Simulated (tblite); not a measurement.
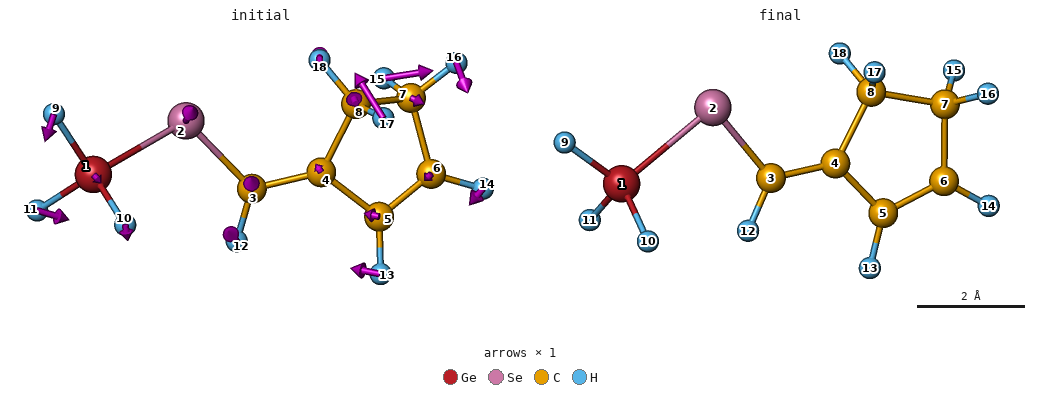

The structure of C$_{6}$H$_{10}$GeSe before (left) and after (right) a relaxation, at one scale. The purple arrows give the displacements, at their true length.

Style: ball-and-stick. Shown at a tilt.

Method: tblite, GFN2-xTB geometry optimisation, gas phase. 

### Describe what moved and what it gained.

The atom that moves furthest after the best rigid fit is H17 (1.06 Å). Largest moves by element: H 1.06 Å, Se 0.69 Å, C 0.52 Å, Ge 0.23 Å. Near-neighbour distances that change, for instance: Ge1–H9 1.557 → 1.497 Å, Ge1–Se2 2.364 → 2.316 Å, Ge1–H11 1.551 → 1.505 Å, C7–H15 1.131 → 1.092 Å. Among the angles between lasting bonds that change: Ge1–Se2–C3 112.5° → 96.4°, H17–C8–H18 115.4° → 107.1°, Se2–C3–H12 123.8° → 115.5°. Among other motions, torsion angles change about C7–C8 by about 45°, C4–C8 by about 45°, Se2–C3 by about 35°. After 113 geometry steps the energy has fallen by 59.0 kJ/mol.

Cost: the GFN2-xTB geometry optimisation behind this (18 atoms in its input) took 3.1 s of wall time on one thread of Intel Xeon at 2.5 GHz, with a peak memory of 0.18 GiB. The host was shared, so the time is rough.
